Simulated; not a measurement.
Input

```
crystal:
  periodic: [false, false, false]
  atoms:
    - { symbol: "N", position_ang: [0.5168, 1.3365, -0.5837] }
    - { symbol: C, position_ang: [0.5663, 0.0145, -0.5081] }
    - { symbol: O, position_ang: [1.3711, -0.6082, -1.1629] }
    - { symbol: Si, position_ang: [-0.5165, -0.9594, 0.6229] }
    - { symbol: H, position_ang: [2.10472, -0.62922, -1.82733] }
    - { symbol: H, position_ang: [-0.2097, 1.9417, -0.0796] }
    - { symbol: H, position_ang: [-1.4122, -1.9339, -0.1223] }
    - { symbol: H, position_ang: [0.1814, -1.6831, 1.6917] }
    - { symbol: H, position_ang: [-1.5195, -0.0118, 1.3558] }
basis:
  gaussian: { orbitals: def2-SVP }
hamiltonian:
  xc: b3lyp
relax:
  f_tol: 0.02
  max_steps: 50
output:
  orbitals: {}
```

Command:

```sh
dft run input.yaml --threads 2 --pin off --max-ram 3072MiB --backend cpu --events-out ev --progress --plain --runs-dir out
```

The fields are those of the relaxed geometry.

All numbers below come from RKS B3LYP/def2-SVP.

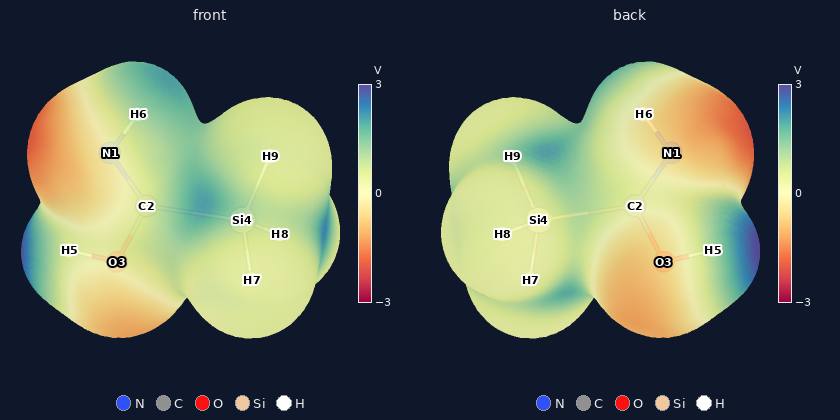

CH$_{5}$NOSi. The molecular electrostatic potential painted on the density surface at 0.004 e/bohr³, seen from the front and from behind; the colour scale runs from red (negative) to blue (positive).

### Which sites attract a positive test charge, and which a negative one?

A positive charge is drawn to the negative regions and a negative charge to the positive ones. The most negative region (about −1.9 V) lies over N1, the most positive (about +2.9 V) over H5. N1 is a likely acceptor of a hydrogen bond.

Run time: the B3LYP/def2-SVP relaxation behind this (9 atoms in its input) took 18 s (wall time) on 2 threads of Arm Neoverse V1, with a peak memory of 0.16 GiB. The host was shared, so the time is rough. The program was a development build.
